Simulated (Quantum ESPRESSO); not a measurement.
# Angle-resolved view of the (110) face of zinc-blende BN (18-atom slab), part 3 of 6

How far below the vacuum do the levels of the (110) face of zinc-blende BN (18-atom slab) lie, and where along the normal do they sit?

Quantum ESPRESSO 7.5; DFT, PBEsol, plane waves, ultrasoft GBRV pseudopotentials, scalar-relativistic.

So far: The structure; Relaxation; Self-consistent run; Planar potential and vacuum level.

## (5) Projected DOS and spectra

projwfc.x splits the states by atom and shell, which the spectra need, since each shell has its own cross section.

The input, projwfc.in:

```
&projwfc
  prefix = 'pes'
  outdir = './tmp'
  filpdos = 'pes'
  ngauss = 0
  degauss = 0.00882
  DeltaE = 0.05
  Emin = -26.93
  Emax = 15.07
/
```

Command:

```
$ OMP_NUM_THREADS=1 mpirun -n 4 projwfc.x -in projwfc.in > projwfc.out
```

The program printed:

```text
[banner, memory and clock lines left out]
Program PROJWFC v.7.5 starts

          URL

     ./tmp/pes.save/

     IMPORTANT: XC functional enforced from input :
     Exchange-correlation= PBESOL
                           (   1   4  10   8   0   0   0)
     Any further DFT definition will be discarded
     Please, verify this is what you really want

     negative rho (up, down):  4.661E-04 0.000E+00

     Gaussian broadening (read from input): ngauss,degauss=   0    0.008820

     Calling projwave ....
     one sub-group per band group will be used

     linear algebra parallelized on   4 procs

  Problem Sizes
  natomwfc =           72
  nx       =           36
  nbnd     =           50
  nkstot   =           30
  npwx     =         1684
  nkb      =          144

     Atomic states used for projection
     (read from pseudopotential files):

     state #   1: atom   1 (N  ), wfc  1 (l=0 m= 1)
     state #   2: atom   1 (N  ), wfc  2 (l=1 m= 1)
     state #   3: atom   1 (N  ), wfc  2 (l=1 m= 2)
     state #   4: atom   1 (N  ), wfc  2 (l=1 m= 3)
     state #   5: atom   2 (B  ), wfc  1 (l=0 m= 1)
     state #   6: atom   2 (B  ), wfc  2 (l=1 m= 1)
     state #   7: atom   2 (B  ), wfc  2 (l=1 m= 2)
     state #   8: atom   2 (B  ), wfc  2 (l=1 m= 3)
     state #   9: atom   3 (B  ), wfc  1 (l=0 m= 1)
     state #  10: atom   3 (B  ), wfc  2 (l=1 m= 1)
     state #  11: atom   3 (B  ), wfc  2 (l=1 m= 2)
     state #  12: atom   3 (B  ), wfc  2 (l=1 m= 3)
     state #  13: atom   4 (N  ), wfc  1 (l=0 m= 1)
     state #  14: atom   4 (N  ), wfc  2 (l=1 m= 1)
     state #  15: atom   4 (N  ), wfc  2 (l=1 m= 2)
     state #  16: atom   4 (N  ), wfc  2 (l=1 m= 3)
     state #  17: atom   5 (B  ), wfc  1 (l=0 m= 1)
     state #  18: atom   5 (B  ), wfc  2 (l=1 m= 1)
     state #  19: atom   5 (B  ), wfc  2 (l=1 m= 2)
     state #  20: atom   5 (B  ), wfc  2 (l=1 m= 3)
     state #  21: atom   6 (N  ), wfc  1 (l=0 m= 1)
     state #  22: atom   6 (N  ), wfc  2 (l=1 m= 1)
     state #  23: atom   6 (N  ), wfc  2 (l=1 m= 2)
     state #  24: atom   6 (N  ), wfc  2 (l=1 m= 3)
     state #  25: atom   7 (B  ), wfc  1 (l=0 m= 1)
     state #  26: atom   7 (B  ), wfc  2 (l=1 m= 1)
     state #  27: atom   7 (B  ), wfc  2 (l=1 m= 2)
     state #  28: atom   7 (B  ), wfc  2 (l=1 m= 3)
     state #  29: atom   8 (N  ), wfc  1 (l=0 m= 1)
     state #  30: atom   8 (N  ), wfc  2 (l=1 m= 1)
     state #  31: atom   8 (N  ), wfc  2 (l=1 m= 2)
     state #  32: atom   8 (N  ), wfc  2 (l=1 m= 3)
[...]
state #  57: atom  15 (B  ), wfc  1 (l=0 m= 1)
     state #  58: atom  15 (B  ), wfc  2 (l=1 m= 1)
     state #  59: atom  15 (B  ), wfc  2 (l=1 m= 2)
     state #  60: atom  15 (B  ), wfc  2 (l=1 m= 3)
     state #  61: atom  16 (N  ), wfc  1 (l=0 m= 1)
     state #  62: atom  16 (N  ), wfc  2 (l=1 m= 1)
     state #  63: atom  16 (N  ), wfc  2 (l=1 m= 2)
     state #  64: atom  16 (N  ), wfc  2 (l=1 m= 3)
     state #  65: atom  17 (B  ), wfc  1 (l=0 m= 1)
     state #  66: atom  17 (B  ), wfc  2 (l=1 m= 1)
     state #  67: atom  17 (B  ), wfc  2 (l=1 m= 2)
     state #  68: atom  17 (B  ), wfc  2 (l=1 m= 3)
     state #  69: atom  18 (N  ), wfc  1 (l=0 m= 1)
     state #  70: atom  18 (N  ), wfc  2 (l=1 m= 1)
     state #  71: atom  18 (N  ), wfc  2 (l=1 m= 2)
     state #  72: atom  18 (N  ), wfc  2 (l=1 m= 3)

 k =   0.0000000000  0.0000000000  0.0000000000
==== e(   1) =   -18.69383 eV ====
     psi = 0.099*[#  33]+0.093*[#  37]+0.088*[#  25]+0.088*[#  41]+0.084*[#  29]
          +0.084*[#  45]+0.062*[#  17]+0.062*[#  49]+0.056*[#  21]+0.056*[#  53]
          +0.031*[#   9]+0.031*[#  57]+0.029*[#  13]+0.029*[#  61]+0.014*[#   5]
          +0.014*[#  65]+0.009*[#   6]+0.009*[#  66]+0.009*[#  10]+0.009*[#  58]
          +0.007*[#   1]+0.007*[#  69]+0.006*[#  18]+0.006*[#  50]+0.002*[#   2]
          +0.002*[#  26]+0.002*[#  42]+0.002*[#  70]+0.001*[#  14]+0.001*[#  62]
          +0.001*[#  22]+0.001*[#  54]
    |psi|^2 = 0.997
==== e(   2) =   -18.15839 eV ====
     psi = 0.079*[#  13]+0.079*[#  61]+0.077*[#  21]+0.077*[#  53]+0.067*[#  17]
          +0.067*[#  49]+0.065*[#   9]+0.065*[#  57]+0.046*[#  34]+0.036*[#   5]
          +0.036*[#  65]+0.032*[#  29]+0.032*[#  45]+0.029*[#  26]+0.029*[#  42]
          +0.026*[#  25]+0.026*[#  41]+0.023*[#   1]+0.023*[#  69]+0.016*[#   6]
          +0.016*[#  66]+0.008*[#  38]+0.005*[#   2]+0.005*[#  70]+0.005*[#  30]
          +0.005*[#  46]+0.004*[#  18]+0.004*[#  50]+0.004*[#  10]+0.004*[#  58]

    |psi|^2 = 0.997
==== e(   3) =   -17.32176 eV ====
     psi = 0.091*[#  13]+0.091*[#  61]+0.082*[#  37]+0.057*[#  18]+0.057*[#  50]
          +0.056*[#   9]+0.056*[#  57]+0.049*[#  33]+0.046*[#   5]+0.046*[#  65]
          +0.042*[#  26]+0.042*[#  42]+0.041*[#   1]+0.041*[#  69]+0.026*[#  29]
          +0.026*[#  45]+0.015*[#  25]+0.015*[#  41]+0.013*[#  21]+0.013*[#  53]
          +0.011*[#  22]+0.011*[#  54]+0.010*[#   6]+0.010*[#  66]+0.008*[#  17]
          +0.008*[#  30]+0.008*[#  46]+0.008*[#  49]+0.006*[#   2]+0.006*[#  70]
          +0.003*[#  10]+0.003*[#  58]
    |psi|^2 = 0.996
==== e(   4) =   -16.16085 eV ====
     psi = 0.094*[#  29]+0.094*[#  45]+0.068*[#  34]+0.055*[#  18]+0.055*[#  50]
          +0.055*[#  13]+0.055*[#  61]+0.055*[#   1]+0.055*[#  69]+0.043*[#   5]
[...]
+0.001*[#  60]
    |psi|^2 = 0.996
==== e(   5) =   -14.70761 eV ====
     psi = 0.121*[#  37]+0.105*[#  21]+0.105*[#  53]+0.075*[#   1]+0.075*[#  69]
[...]
+0.002*[#  70]+0.002*[#  29]+0.002*[#  45]
    |psi|^2 = 0.996
==== e(   6) =   -13.54724 eV ====
     psi = 0.109*[#  29]+0.109*[#  45]+0.091*[#  21]+0.091*[#  53]+0.088*[#   1]
[...]
+0.001*[#  30]+0.001*[#  46]+0.001*[#  72]
    |psi|^2 = 0.996
==== e(   7) =   -13.16734 eV ====
     psi = 0.198*[#  37]+0.148*[#  29]+0.148*[#  45]+0.103*[#  36]+0.080*[#  28]
[...]
+0.001*[#   5]+0.001*[#  65]+0.001*[#   1]+0.001*[#  69]
    |psi|^2 = 0.996
==== e(   8) =   -12.93473 eV ====
     psi = 0.137*[#   1]+0.137*[#  69]+0.131*[#  13]+0.131*[#  61]+0.060*[#  12]
[...]
|psi|^2 = 0.995
==== e(   9) =   -12.92096 eV ====
     psi = 0.127*[#  13]+0.127*[#  61]+0.095*[#   1]+0.095*[#  69]+0.069*[#  21]
[...]
+0.002*[#  10]+0.002*[#  58]+0.001*[#   2]+0.001*[#  70]
    |psi|^2 = 0.996
==== e(  10) =    -7.45465 eV ====
     psi = 0.152*[#  40]+0.138*[#  32]+0.138*[#  48]+0.093*[#  24]+0.093*[#  56]
[...]
+0.001*[#  50]
    |psi|^2 = 0.999
==== e(  11) =    -7.02363 eV ====
[...]
psi = 0.090*[#  34]+0.076*[#  32]+0.076*[#  48]+0.053*[#  30]+0.053*[#  46]
[...]
+0.004*[#  68]+0.003*[#  14]+0.003*[#  62]
    |psi|^2 = 0.996
[...]
+0.001*[#  62]+0.001*[#  65]
[...]
+0.003*[#  60]+0.002*[#  32]+0.002*[#  48]+0.001*[#  36]
[...]
+0.002*[#   5]+0.002*[#  65]
[...]
+0.033*[#  59]+0.024*[#   7]+0.024*[#  67]
[...]
+0.013*[#  43]
[...]
+0.003*[#  33]+0.001*[#  25]+0.001*[#  41]
[...]
+0.001*[#   1]+0.001*[#  69]
[...]
+0.038*[#  11]+0.038*[#  59]+0.033*[#  27]+0.033*[#  43]
[...]
+0.005*[#  59]
[...]
+0.001*[#   1]+0.001*[#  69]
[...]
+0.001*[#  52]
[...]
+0.013*[#  15]+0.013*[#  63]+0.004*[#  11]+0.004*[#  59]
[...]
+0.009*[#  51]
[...]
+0.001*[#  29]+0.001*[#  45]+0.001*[#  60]+0.001*[#  68]
[...]
+0.001*[#  20]+0.001*[#  52]+0.001*[#  25]+0.001*[#  41]
[...]
+0.008*[#  51]+0.007*[#  27]+0.007*[#  43]
[...]
+0.006*[#  67]
[...]
+0.004*[#  59]
[...]
+0.001*[#  69]+0.001*[#  28]+0.001*[#  44]
[...]
+0.001*[#   5]+0.001*[#  18]+0.001*[#  50]+0.001*[#  65]
[...]
+0.003*[#  38]+0.002*[#  25]+0.002*[#  41]+0.001*[#  34]
[...]
+0.001*[#  26]+0.001*[#  42]
[...]
+0.001*[#  46]
[...]
+0.001*[#  12]+0.001*[#  60]+0.001*[#   5]+0.001*[#  65]
[...]
+0.001*[#  52]+0.001*[#  57]
[...]
+0.001*[#  44]+0.001*[#  61]
[...]
+0.002*[#   9]+0.002*[#  57]+0.001*[#  30]+0.001*[#  46]
[...]
+0.002*[#  48]+0.002*[#   8]+0.002*[#  68]
[...]
+0.004*[#  67]
[...]
+0.003*[#  48]
[...]
k =   0.0000000000  0.0883883201  0.0000000000
[...]
+0.001*[#  14]+0.001*[#  62]+0.001*[#  24]+0.001*[#  56]
[...]
+0.001*[#  56]+0.001*[#  64]
[...]
+0.002*[#  10]+0.002*[#  58]+0.001*[#  28]+0.001*[#  44]
[...]
+0.003*[#  68]+0.002*[#   6]+0.002*[#  66]
[...]
+0.001*[#  60]+0.001*[#  72]
[...]
+0.002*[#  64]+0.001*[#  26]+0.001*[#  42]
[...]
+0.002*[#  42]+0.002*[#  72]+0.001*[#  38]
[...]
+0.002*[#  62]
[...]
+0.002*[#   9]+0.002*[#  57]+0.001*[#  16]+0.001*[#  64]
[...]
+0.001*[#   2]
[...]
+0.002*[#  61]+0.001*[#   6]+0.001*[#  66]
[...]
+0.001*[#  52]+0.001*[#  29]+0.001*[#  45]
[...]
+0.001*[#  60]
[...]
+0.003*[#  68]+0.002*[#   9]+0.002*[#  57]
[...]
+0.033*[#  59]+0.024*[#   7]+0.024*[#  67]
[...]
+0.036*[#  11]+0.036*[#  59]+0.033*[#  27]+0.033*[#  43]
[...]
+0.001*[#  20]+0.001*[#  52]
[...]
+0.016*[#  15]+0.016*[#  63]+0.005*[#  11]+0.005*[#  59]
[...]
+0.002*[#  58]+0.002*[#  65]
[...]
+0.002*[#  17]+0.002*[#  49]
[...]
k =   0.0000000000  0.1767766402  0.0000000000
[...]
+0.003*[#  61]+0.002*[#  34]
[...]
+0.003*[#  12]+0.003*[#  60]
[...]
+0.002*[#  16]+0.002*[#  64]
[...]
+0.001*[#  41]+0.001*[#  44]
[...]
+0.002*[#   9]+0.002*[#  57]+0.001*[#  25]+0.001*[#  41]
[...]
+0.001*[#  14]+0.001*[#  62]+0.001*[#  26]+0.001*[#  42]
[...]
+0.001*[#  30]+0.001*[#  46]+0.001*[#  26]+0.001*[#  42]
[...]
[... cut ...]
9]+0.013*[#  45]+0.012*[#   8]
[...]
+0.001*[#  49]
[...]
+0.005*[#  17]+0.005*[#  49]+0.003*[#  23]+0.003*[#  55]
[...]
+0.001*[#  53]
[...]
+0.002*[#  61]
[...]
+0.001*[#  61]
[...]
+0.003*[#  11]+0.003*[#  59]+0.002*[#   6]+0.002*[#  66]
[...]
+0.001*[#  53]
[...]
+0.001*[#  59]
[...]
+0.001*[#   9]+0.001*[#  57]
[...]
+0.002*[#  20]+0.002*[#  52]+0.001*[#   6]+0.001*[#  66]
[...]
+0.002*[#  49]+0.002*[#  20]+0.002*[#  52]
[...]
+0.002*[#  43]+0.001*[#  32]+0.001*[#  48]
[...]
+0.001*[#   9]+0.001*[#  57]
[...]
+0.002*[#  71]+0.002*[#  20]+0.002*[#  52]
[...]
+0.002*[#  22]+0.002*[#  54]
[...]
+0.005*[#  62]+0.003*[#  23]+0.003*[#  55]
[...]
+0.002*[#  72]+0.001*[#  12]+0.001*[#  60]
[...]
+0.001*[#  64]
    |psi|^2 = 0.867
==== e(  45) =    11.13605 eV ====
     psi = 0.118*[#  17]+0.118*[#  49]+0.091*[#  33]+0.046*[#  39]+0.040*[#  14]
[...]
+0.002*[#  71]+0.002*[#  13]+0.002*[#  61]
    |psi|^2 = 0.659
==== e(  46) =    11.16531 eV ====
     psi = 0.063*[#   9]+0.063*[#  57]+0.059*[#  26]+0.059*[#  42]+0.046*[#  25]
[...]
+0.006*[#   4]+0.006*[#  72]+0.004*[#  24]+0.004*[#  56]
    |psi|^2 = 0.733
==== e(  47) =    11.67781 eV ====
     psi = 0.104*[#  25]+0.104*[#  41]+0.052*[#  38]+0.051*[#  10]+0.051*[#  58]
[...]
+0.001*[#  60]
    |psi|^2 = 0.691
==== e(  48) =    11.92558 eV ====
     psi = 0.122*[#  28]+0.122*[#  44]+0.054*[#  12]+0.054*[#  60]+0.045*[#  31]
[...]
+0.004*[#  67]+0.003*[#  26]+0.003*[#  42]
    |psi|^2 = 0.805
==== e(  49) =    12.10118 eV ====
     psi = 0.065*[#   5]+0.065*[#  65]+0.065*[#  33]+0.043*[#  27]+0.043*[#  43]
[...]
+0.004*[#  39]+0.001*[#   6]+0.001*[#  66]
    |psi|^2 = 0.783
==== e(  50) =    12.24421 eV ====
     psi = 0.128*[#  17]+0.128*[#  49]+0.054*[#  14]+0.054*[#  62]+0.044*[#  18]
          +0.044*[#  50]+0.025*[#  23]+0.025*[#  55]+0.021*[#   5]+0.021*[#  65]
          +0.019*[#   6]+0.019*[#  66]+0.018*[#  34]+0.012*[#   8]+0.012*[#  68]
          +0.004*[#  29]+0.004*[#  45]+0.004*[#  27]+0.004*[#  43]+0.003*[#  32]
          +0.003*[#  48]+0.002*[#  13]+0.002*[#  61]+0.001*[#  20]+0.001*[#  52]
          +0.001*[#  16]+0.001*[#  64]
    |psi|^2 = 0.656

 k =  -0.5000000000  0.1767766402  0.0000000000
==== e(   1) =   -14.82755 eV ====
     psi = 0.188*[#  29]+0.188*[#  45]+0.082*[#  27]+0.082*[#  43]+0.074*[#  13]
          +0.074*[#  61]+0.050*[#  33]+0.033*[#  11]+0.033*[#  59]+0.033*[#  17]
          +0.033*[#  49]+0.021*[#  36]+0.015*[#  39]+0.014*[#  20]+0.014*[#  52]
          +0.010*[#  23]+0.010*[#  55]+0.006*[#   5]+0.006*[#  65]+0.005*[#   6]
          +0.005*[#  66]+0.004*[#   8]+0.004*[#  68]+0.002*[#  18]+0.002*[#  50]
          +0.002*[#   3]+0.002*[#  71]+0.001*[#  14]+0.001*[#  62]
    |psi|^2 = 0.996
==== e(   2) =   -14.73272 eV ====
     psi = 0.239*[#  37]+0.128*[#  21]+0.128*[#  53]+0.104*[#  35]+0.059*[#  19]
          +0.059*[#
```

The job ended after 1.9 s (4 MPI ranks of Arm Neoverse V2, shared host; 7.7 s of CPU time).

This step gave:

```yaml
zero_of_energy: valence-band maximum
gap_from_the_dos_mesh: 2.403 eV
share_of_occupied_states_in_no_projected_shell: 0.0038 of the occupied states in the window
```

The DOS has structure finer than the step of the table below, so its rows give means over 2.5 eV, whole bins alone (the curve runs from -20.8 to 8.83 eV). Peaks (eV: height): total -8.67: 9.32, -5.17: 8.88, -4.07: 9.72, -2.97: 9.29; N 2p -8.67: 5.74, -4.07: 6.58, -2.97: 6.66, -0.27: 7.54; B 2p -4.07: 2.65, 4.83: 3.58, 7.93: 2.65, 8.63: 2.86; B 2s -9.17: 0.699, -8.67: 1.45, -7.17: 0.661, -6.07: 0.578; N 2s -17.37: 1.53, -15.67: 3.10, -15.37: 3.94, -14.57: 3.56.

DOS against E, zero at the valence-band maximum; means over each step; values in states/eV/cell:

```
E (eV)   total    N 2p    B 2p    B 2s    N 2s
 -17.5    2.66   0.162   0.813   0.432    1.24
 -15.0    3.82   0.120    1.25   0.259    2.18
 -12.5  6.5e-4  3.9e-4  1.4e-4  1.2e-4       0
 -10.0    2.21    1.29   0.497   0.324  0.0809
  -7.5    5.08    3.14    1.03   0.623   0.264
  -5.0    7.05    4.61    1.89   0.352   0.168
  -2.5    5.49    4.01    1.29   0.102  0.0663
   0.0    1.77    1.52   0.135  0.0121  0.0771
   2.5   0.296  0.0328   0.231  0.0111  0.0141
   5.0    1.82   0.213    1.21   0.108   0.169
   7.5    4.12   0.468    1.70   0.174   0.488
```

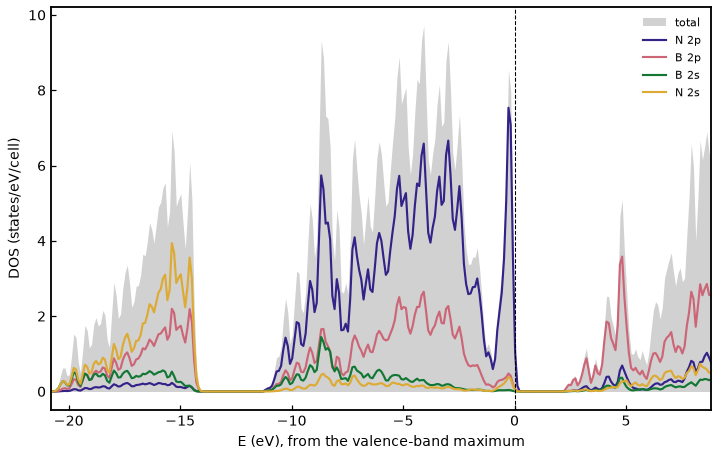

DOS against E.

Sums over each group's atoms; a table of it gives point samples, which can step over narrow peaks. The DOS of the group by E, zero at the valence-band maximum; 7 of 20 lines; values in states/eV:

```
E (eV)  other layers: N 2p  middle: N 2p  middle: B 2p  layer 1: N 2p  layer 3: N 2p  layer 2: N 2p  other layers: B 2p
   -20             0.00543       0.00948        0.0557        0.00173        0.00212        0.00157              0.0290
   -15              0.0468        0.0211         0.568         0.0216        0.00951         0.0157               0.536
   -10               0.311         0.445         0.170         0.0425          0.149          0.119               0.132
    -5                1.71          1.83         0.776          0.478          0.622          0.606               0.750
     0                1.16         0.128        0.0153          0.851          0.125          0.181              0.0618
     5               0.199        0.0349         0.195          0.155         0.0117         0.0323               0.918
```

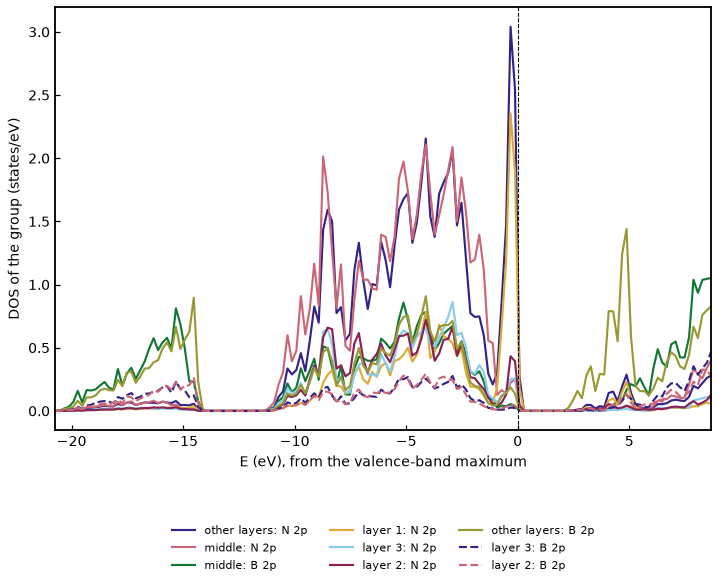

DOS of the group, plotted against E.

Simulated valence spectra by photon energy, shown to 13 eV, since a deeper line would dwarf them at some energies; the 100 % can be that line's tail at the edge; this run's widths, added to any smearing of the DOS itself: Gaussian 0.45 eV, Lorentzian 0.05 eV plus 0.08 an eV of depth. Intensity against binding energy, zero at the valence-band maximum; values in % of the maximum within 13 eV:

```
binding energy (eV)  21.2 eV  100 eV  150 eV  1486.7 eV  8047.8 eV
                 -1     1.91    1.76    1.96       2.86       2.88
                  0     54.7    58.5    58.5       47.3       37.4
                  1     26.8    23.6    24.9       23.1       17.9
                  2     56.1    40.1    43.9       37.3       22.4
                  3     99.2    72.8    78.6       66.5       42.0
                  4     97.6    72.9    78.7       73.3       52.1
                  5     89.7    67.4    74.3       81.8       66.3
                  6     69.0    54.5    61.0       79.2       71.4
                  7     57.9    48.2    55.0       83.5       81.6
                  8     52.5    45.0    52.5       88.2       88.8
                  9     48.5    40.0    47.3       81.2       81.0
                 10     23.8    19.6    23.7       43.9       45.1
                 11     8.52    8.39    10.6       26.1       29.9
                 12        -    5.50    7.69       27.7       35.1
```

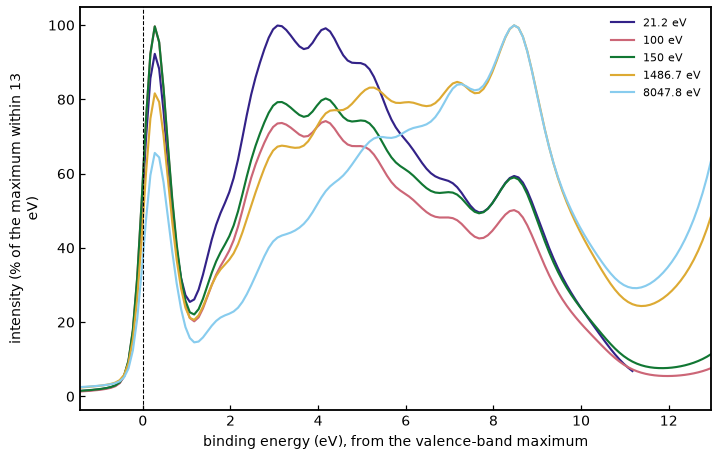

Intensity against binding energy.

(Continued in part 4 of 6.)

[Logs are printed without paths, hosts, clocks, repeated set-up lines and the standing remarks that a program may print on its own settings, such as how far it seeks lower states.]

[Hosts, paths, dates, database ids (printed as entryN), source tags and the programs' standing remarks are cut or masked in the printed files.]

[Maps of the electrostatic potential energy from the unnamed code leave out the sawtooth potential of an applied field or a dipole correction, so their vacuum need not be flat; work functions include it.]
